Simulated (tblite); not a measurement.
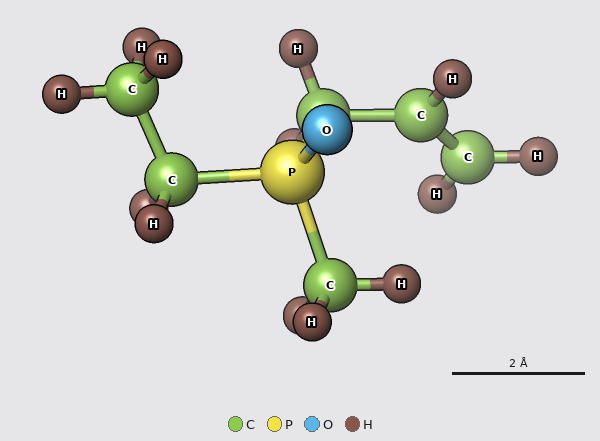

The structure (ball-and-stick view, seen at a tilt).

**Frequency calculation, with input and output: C6H13OP**

The run: frequency calculation of C6H13OP. Method and program: GFN2-xTB harmonic vibrations, gas phase (tblite 0.8.0).

Input file
```
{"job": {"kind": "ir", "xc": "GFN2-xTB", "basis": "xTB"}, "charge": 0, "multiplicity": 1}
C     -3.193343    -0.252401    -0.203440
C     -2.063751    -0.915572    -0.035641
C     -0.779398    -0.575284    -0.705888
P      0.397842    -0.045546     0.620548
C     -0.326672     1.492684     1.305484
O      0.637615    -1.081221     1.632682
C      1.929828     0.501426    -0.252922
C      2.659179    -0.705123    -0.821472
H     -4.095189    -0.520813     0.318997
H     -3.266706     0.582671    -0.882033
H     -2.007502    -1.748019     0.653085
H     -0.903866     0.207254    -1.453384
H     -0.343518    -1.465404    -1.167243
H     -0.471323     2.253103     0.544765
H     -1.281617     1.237270     1.761225
H      0.343337     1.861172     2.079646
H      2.546937     0.990052     0.506493
H      1.692134     1.230244    -1.027950
H      2.751703    -1.465626    -0.048228
H      3.654634    -0.432011    -1.166159
H      2.110756    -1.131915    -1.659037
```

The first line tells a small driver script what to run in tblite; the rest is the geometry in Å.

Run on 1 CPU thread, shared host.

Command:
```bash
OMP_NUM_THREADS=1 python <driver script> task.json out
```

The program's output
```
mode    cm-1     km/mol
  1      41.3      0.90
  2      63.2      0.85
  3      70.4      1.21
  4     137.3      0.63
  5     145.1      0.18
  6     168.5      1.85
  7     192.8      1.69
  8     219.3      2.26
  9     260.4      3.29
 10     273.6      1.52
 11     344.6     15.97
 12     402.7     20.39
 13     410.0      5.79
 14     580.9      9.84
 15     663.0     25.79
 16     715.9     13.41
 17     742.9     30.84
 18     760.1      8.78
 19     814.7    121.46
 20     845.6    117.70
 21     856.3     49.53
 22     891.6     12.92
 23     948.5     11.90
 24     971.2     19.89
 25    1006.9      6.94
 26    1015.7     16.96
 27    1042.4      9.20
 28    1076.9      8.38
 29    1155.9     49.43
 30    1181.2      4.12
 31    1216.9      3.57
 32    1251.3     46.47
 33    1264.8    202.28
 34    1281.5     15.94
 35    1311.6     37.90
 36    1401.5      3.26
 37    1405.9      2.98
 38    1421.5      1.08
 39    1427.7      2.87
 40    1437.2      3.81
 41    1437.7      1.40
 42    1492.8      4.93
 43    1496.0      4.08
 44    1711.1     20.14
 45    2940.8     10.29
 46    2944.0     20.86
 47    2977.5     14.91
 48    2987.7     27.55
 49    3009.9      2.67
 50    3012.5      7.76
 51    3021.9     45.48
 52    3027.5     30.73
 53    3032.9     11.24
 54    3040.1     16.70
 55    3066.1     12.11
 56    3093.6     31.37
 57    3128.5     40.62
```

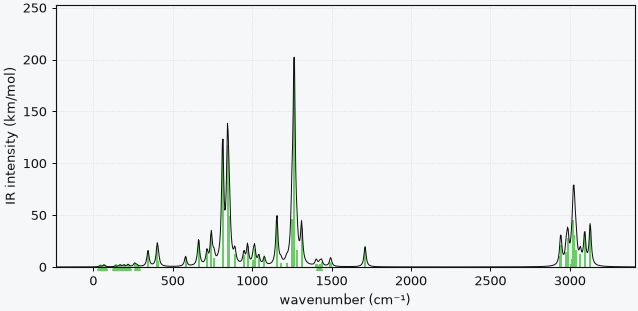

Harmonic infrared spectrum, unscaled: sticks (degenerate modes added up, dark ones marked on the axis) with a Lorentzian envelope of 16 cm⁻¹ full width, scaled to the tallest stick. 57 modes from 41 to 3128 cm⁻¹, none imaginary. The strongest line is at 1265 cm⁻¹ (202 km/mol).

Summary

| quantity | value |
| --- | --- |
| outcome | converged |
| total energy | −709.7476 eV |
| zero-point energy | 109.8470 kcal/mol |
| wall time | 0.7 s |
| peak memory | 0.18 GiB |

Hardware used: one thread of Arm Neoverse V2. The machine was shared with other jobs.
